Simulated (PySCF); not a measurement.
# C₆H₅NOSe: NMR shifts and electronic excitations in gas and solvents

Aim: compute the NMR shifts and electronic excitations of C₆H₅NOSe (`C#Cc1cc(OC)n[se]1`), and see what a dielectric continuum does where one was used.

Programs: PySCF 2.14.0, with density-fitted response routines of our own. Each step states its level of theory. These are calculated values for one molecule, in the gas phase or a continuum, unless marked as measured. Atoms count from 0, in the outputs and in this text.

## Step 1: Starting geometry

14 atoms, charge 0, multiplicity 1; geometry from: GFN2-xTB.

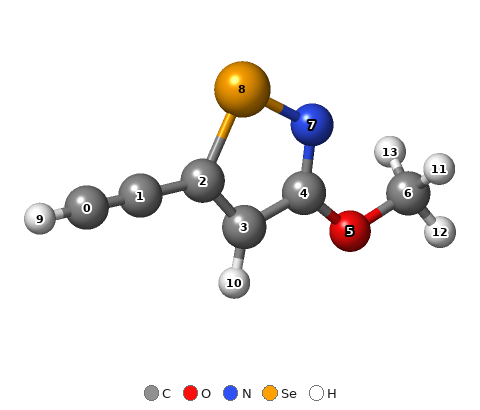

As it starts; carbon grey, oxygen red, nitrogen blue, selenium orange, hydrogen white, atoms numbered.

## Step 2: Geometry optimisation at PBE0-D3(BJ)/def2-SVP

The job: settings as JSON, then the geometry in Å.

```
{"job": {"xc": "PBE0", "basis": "def2-SVP", "d3": "d3bj", "grid": 1, "kind": "geom"}, "charge": 0, "multiplicity": 1}
C      4.142158    -0.115762     0.850285
C      2.961156     0.064680     0.712343
C      1.592025     0.292249     0.552524
C      0.611986    -0.635070     0.332097
C     -0.675390    -0.036836     0.217317
O     -1.743228    -0.809657    -0.003112
C     -2.980432    -0.133510    -0.119166
N     -0.775327     1.262225     0.331164
Se     0.815692     2.004546     0.617268
H      5.170207    -0.285639     0.969532
H      0.769076    -1.694691     0.247667
H     -2.952529     0.577073    -0.948728
H     -3.727781    -0.902820    -0.300481
H     -3.208292     0.412738     0.799150
```

The run is started by

```sh
OMP_NUM_THREADS=1 python probes_run.py task.json out
```

The driver reads the jobs from task.json and runs them one after another.

The log of the run:

```text
step   0  E = -2761.83242674  max force = 0.021167
step   1  E = -2761.83421023  max force = 0.003516
step   2  E = -2761.83427918  max force = 0.001213
step   3  E = -2761.83430235  max force = 0.000952
step   4  E = -2761.83431069  max force = 0.000649
step   5  E = -2761.83431261  max force = 0.000613
step   6  E = -2761.83431528  max force = 0.000340
optimisation converged
```

Wall time 1.9 min (1 thread of Arm Neoverse V2, shared host); peak memory 0.71 GiB.

The steps of the relaxation:

```
step  energy from step 0 (eV)  largest force component (eV/Å)
   0                   0.0000                          1.0885
   1                  -0.0485                          0.1808
   2                  -0.0504                          0.0624
   3                  -0.0510                          0.0490
   4                  -0.0513                          0.0334
   5                  -0.0513                          0.0315
   6                  -0.0514                          0.0175
```

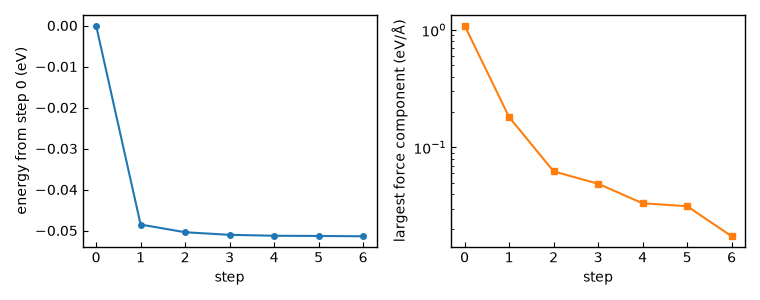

Energy and largest force along the relaxation.

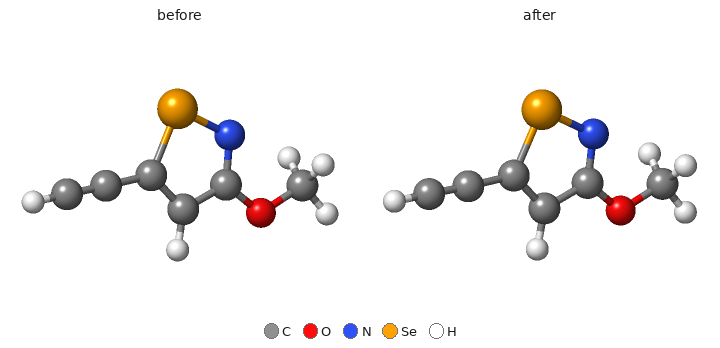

The geometry before (left) and after (right).

Distances of close pairs at the start and the end, largest changes first:

```
  bond  before (Å)  after (Å)  change (Å)
 C0–H9       1.049      1.075      +0.026
N7–Se8       1.779      1.801      +0.022
C3–H10       1.075      1.090      +0.015
 C1–C2       1.397      1.411      +0.014
 C3–C4       1.424      1.437      +0.012
 C0–C1       1.203      1.214      +0.012
C6–H12       1.088      1.097      +0.009
C6–H13       1.093      1.101      +0.009
```

The end geometry stands in the next job.

```
                         at the end point                value
  point group (found at 0.08 Å tolerance)                   Cs
rotational constants (GHz, main isotopes)  2.272, 0.813, 0.601
                        dipole moment (D)                 0.65
```

## Step 3: Nuclear shieldings: PBE0/pcSseg-1 in acetone

The job: settings as JSON, then the geometry in Å.

```
{"job": {"kind": "nmr", "xc": "PBE0", "basis": "pcSseg-1", "solvent": "acetone", "pop": true}, "charge": 0, "multiplicity": 1}
C      4.128952    -0.020024     0.731525
C      2.932227     0.139133     0.602298
C      1.547821     0.368628     0.453278
C      0.536714    -0.546403     0.327595
C     -0.749801     0.079161     0.196395
O     -1.825408    -0.698016     0.065513
C     -3.066731    -0.037613    -0.060653
N     -0.836739     1.380476     0.208277
Se     0.805661     2.093194     0.399486
H      5.187059    -0.170324     0.845742
H      0.677393    -1.626842     0.328255
H     -3.077858     0.617201    -0.946028
H     -3.825134    -0.823492    -0.160320
H     -3.275850     0.583440     0.824410
```

Method: GIAO PBE0/pcSseg-1 NMR shielding, non-relativistic, IEF-PCM acetone.

The log of the run:

```text
coarse grid: 61072 points
cycle   1  E = -2762.0087758993  dE =  6.343e-01  |g| = 8.996e-01  |ddm| = 4.192e+00
cycle   2  E = -2761.9533140719  dE =  5.546e-02  |g| = 9.332e-01  |ddm| = 1.229e+00
cycle   3  E = -2762.0793350458  dE = -1.260e-01  |g| = 2.253e-01  |ddm| = 8.932e-01
cycle   4  E = -2762.0878705166  dE = -8.535e-03  |g| = 8.804e-02  |ddm| = 2.415e-01
cycle   5  E = -2762.0895179172  dE = -1.647e-03  |g| = 2.810e-02  |ddm| = 9.510e-02
cycle   6  E = -2762.0896923038  dE = -1.744e-04  |g| = 6.502e-03  |ddm| = 2.388e-02
cycle   7  E = -2762.0897010056  dE = -8.702e-06  |g| = 1.642e-03  |ddm| = 7.030e-03
final grid: 129384 points
cycle   8  E = -2762.0896908559  dE =  8.017e-07  |g| = 2.584e-03  |ddm| = 3.885e-03
cycle   9  E = -2762.0896879295  dE =  2.926e-06  |g| = 4.535e-03  |ddm| = 6.028e-03
cycle  10  E = -2762.0896922397  dE = -4.310e-06  |g| = 4.356e-04  |ddm| = 3.998e-03
cycle  11  E = -2762.0896922845  dE = -4.477e-08  |g| = 5.497e-05  |ddm| = 4.498e-04
cycle  12  E = -2762.0896922851  dE = -5.894e-10  |g| = 2.446e-05  |ddm| = 8.171e-05
converged SCF energy = -2762.0896922851

GIAO shielding tensors (ppm)
atom      isotropic    diamagn.    paramagn.     s11        s22        s33       span
  0 C       78.621     257.581    -178.959     24.714     40.446    170.704    145.990
  1 C      107.649     241.688    -134.039      6.999      9.467    306.481    299.482
  2 C       23.953     260.868    -236.915    -72.262     11.310    132.810    205.073
  3 C       57.441     248.644    -191.204    -25.650     65.202    132.771    158.422
  4 C       11.428     250.169    -238.740    -58.924     31.685     61.524    120.447
  5 O      195.922     398.120    -202.198     33.770    275.150    278.846    245.075
  6 C      128.692     242.296    -113.604    100.994    109.833    175.249     74.255
  7 N      -15.391     333.097    -348.488   -218.344    -14.282    186.452    404.797
  8 Se     712.434    2993.916   -2281.481    255.851    873.470   1007.982    752.132
  9 H       26.500      31.636      -5.136     22.858     23.373     33.269     10.412
 10 H       24.331      30.623      -6.293     20.552     23.740     28.700      8.149
 11 H       27.182      27.549      -0.367     23.533     25.130     32.884      9.351
 12 H       27.168      26.197       0.970     22.972     25.510     33.020     10.048
 13 H       27.190      27.000       0.190     23.550     25.115     32.905      9.355
```

It took 36 s on 1 thread of Arm Neoverse V2, shared host; peak memory 0.96 GiB.

The references, computed at this level on geometries of the same kind, shield at (ppm): 1H TMS 31.24, 13C TMS 185.4, 15N NH3 268.4, 17O H2O 342.8, 77Se Me2Se 1820. Their shielding less the atom's gives the shift. The references are single molecules in the same continuum, so shifts against H2O, NH3, PH3, H3PO4 or CFCl3 are not on the usual liquid scales and can be off by tens of ppm. Atoms listed in one row are averaged.

```
        atoms                                    environment  σ (ppm)  δ (ppm)
           C4                 aromatic carbon bearing oxygen     11.4    174.0
           C2                    substituted aromatic carbon     24.0    161.5
           C3                                    aromatic CH     57.4    128.0
           C0                         terminal alkyne carbon     78.6    106.8
           C1                                  alkyne carbon    107.6     77.8
           C6                      methyl carbon bonded to O    128.7     56.7
          H10                     hydrogen on an aromatic CH    24.33     6.91
           H9           hydrogen on a terminal alkyne carbon    26.50     4.74
H11, H12, H13        hydrogen on a methyl carbon bonded to O    27.18     4.06
           O5                                   ether oxygen    195.9    146.8
           N7             pyridine-type nitrogen of an azole    -15.4    283.8
          Se8  selenium bonded to C, N, in a 5-membered ring      712     1107
```

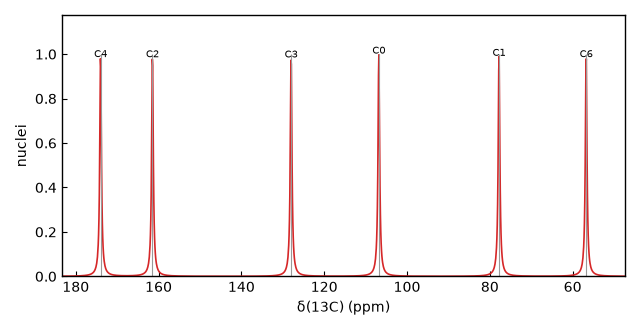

13C lines at the computed shifts, without couplings. Lines are broadened to a width of 0.47 ppm (Lorentzian).

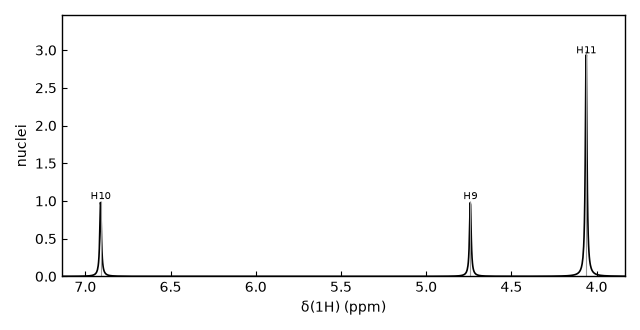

1H lines at the computed shifts, without couplings. Lines are broadened to a width of 0.01 ppm (Lorentzian).

The run also stored atomic charges by several schemes (e):

```
atoms  Mulliken    IAO  Hirshfeld  ESP fit
   C0     -0.37  -0.20      -0.09    -0.54
   C1      0.52  -0.05      -0.07     0.33
   C2     -0.49  -0.17      -0.03    -0.29
   C3     -0.04  -0.21      -0.08    -0.36
   C4      0.49   0.31       0.11     0.75
   O5     -0.49  -0.33      -0.11    -0.42
   C6     -0.04  -0.21      -0.03    -0.03
   N7     -0.65  -0.56      -0.25    -0.56
  Se8      0.45   0.53       0.20     0.26
```

Mulliken charges:

C0 -0.37; C1 0.52; C2 -0.49; C3 -0.04; C4 0.49; O5 -0.49; C6 -0.04; N7 -0.65; Se8 0.45; H9 0.10; H10 0.12; H11 0.12; H12 0.14; H13 0.12

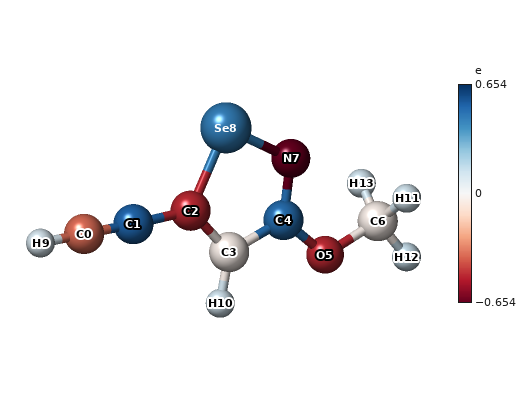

Mulliken charges, as colours on the atoms.

Mayer bond orders: C0–C1 2.23, C1–C2 0.89, C2–C3 1.50, C3–C4 1.17, C4–O5 1.05, O5–C6 0.88, C4–N7 1.53, N7–Se8 1.08, Se8–C2 1.17.

Ring of atoms C2, C3, C4, N7, Se8: NICS(0) -11.6, NICS(1) -9.2, NICS(1)zz -19.2 ppm (means of both faces).

## Step 4: Nuclear shieldings: PBE0/pcSseg-1 in cyclohexane

Settings changed since step 3:

```diff
@@ -1,2 +1,2 @@
-{"job": {"kind": "nmr", "xc": "PBE0", "basis": "pcSseg-1", "solvent": "acetone", "pop": true}, "charge": 0, "multiplicity": 1}
+{"job": {"kind": "nmr", "xc": "PBE0", "basis": "pcSseg-1", "solvent": "cyclohexane", "pop": false}, "charge": 0, "multiplicity": 1}
 C      4.128952    -0.020024     0.731525
```

With the program's defaults for keys left out, this is: GIAO PBE0/pcSseg-1 NMR shielding, non-relativistic, IEF-PCM cyclohexane.

The log of the run:

```text
coarse grid: 61072 points
cycle   1  E = -2762.0022506209  dE =  6.406e-01  |g| = 9.031e-01  |ddm| = 4.193e+00
cycle   2  E = -2761.9379609319  dE =  6.429e-02  |g| = 9.566e-01  |ddm| = 1.296e+00
cycle   3  E = -2762.0718350415  dE = -1.339e-01  |g| = 2.446e-01  |ddm| = 9.649e-01
cycle   4  E = -2762.0821998802  dE = -1.036e-02  |g| = 1.018e-01  |ddm| = 2.911e-01
cycle   5  E = -2762.0845018996  dE = -2.302e-03  |g| = 3.253e-02  |ddm| = 1.137e-01
cycle   6  E = -2762.0847265526  dE = -2.247e-04  |g| = 8.552e-03  |ddm| = 2.883e-02
cycle   7  E = -2762.0847424342  dE = -1.588e-05  |g| = 2.549e-03  |ddm| = 9.325e-03
cycle   8  E = -2762.0847436684  dE = -1.234e-06  |g| = 8.784e-04  |ddm| = 2.945e-03
final grid: 129384 points
cycle   9  E = -2762.0847339852  dE =  4.020e-07  |g| = 1.590e-03  |ddm| = 3.331e-03
cycle  10  E = -2762.0847323665  dE =  1.619e-06  |g| = 3.039e-03  |ddm| = 4.925e-03
cycle  11  E = -2762.0847346081  dE = -2.242e-06  |g| = 2.979e-04  |ddm| = 3.259e-03
cycle  12  E = -2762.0847346260  dE = -1.796e-08  |g| = 5.089e-05  |ddm| = 2.924e-04
cycle  13  E = -2762.0847346266  dE = -6.039e-10  |g| = 1.237e-05  |ddm| = 5.974e-05
converged SCF energy = -2762.0847346266

GIAO shielding tensors (ppm)
atom      isotropic    diamagn.    paramagn.     s11        s22        s33       span
  0 C       80.601     258.491    -177.889     27.349     43.749    170.706    143.357
  1 C      107.164     241.242    -134.077      6.227      8.491    306.775    300.549
  2 C       24.102     260.584    -236.481    -72.000     11.351    132.957    204.957
  3 C       58.160     248.864    -190.705    -24.591     66.956    132.114    156.705
  4 C       12.042     250.256    -238.214    -58.800     33.290     61.636    120.436
  5 O      197.459     397.762    -200.303     36.834    277.576    277.967    241.133
  6 C      128.848     242.106    -113.258    101.601    110.041    174.903     73.302
  7 N      -21.375     332.443    -353.818   -229.683    -18.977    184.535    414.218
  8 Se     709.810    2994.141   -2284.331    241.225    877.446   1010.760    769.535
  9 H       26.848      31.972      -5.124     23.285     23.814     33.444     10.159
 10 H       24.508      30.853      -6.344     20.803     23.875     28.847      8.044
 11 H       27.199      27.618      -0.419     23.541     25.186     32.871      9.330
 12 H       27.343      26.408       0.935     23.174     25.722     33.134      9.959
 13 H       27.207      27.068       0.140     23.558     25.171     32.892      9.334
```

Wall time 35 s (1 thread of Arm Neoverse V2, shared host); peak memory 1.1 GiB.

Key values: δ C4 172.8, C2 160.7, C3 126.7, C0 104.2, H10 6.75, H9 4.41 ppm.

(Continued in part 2 of 2.)
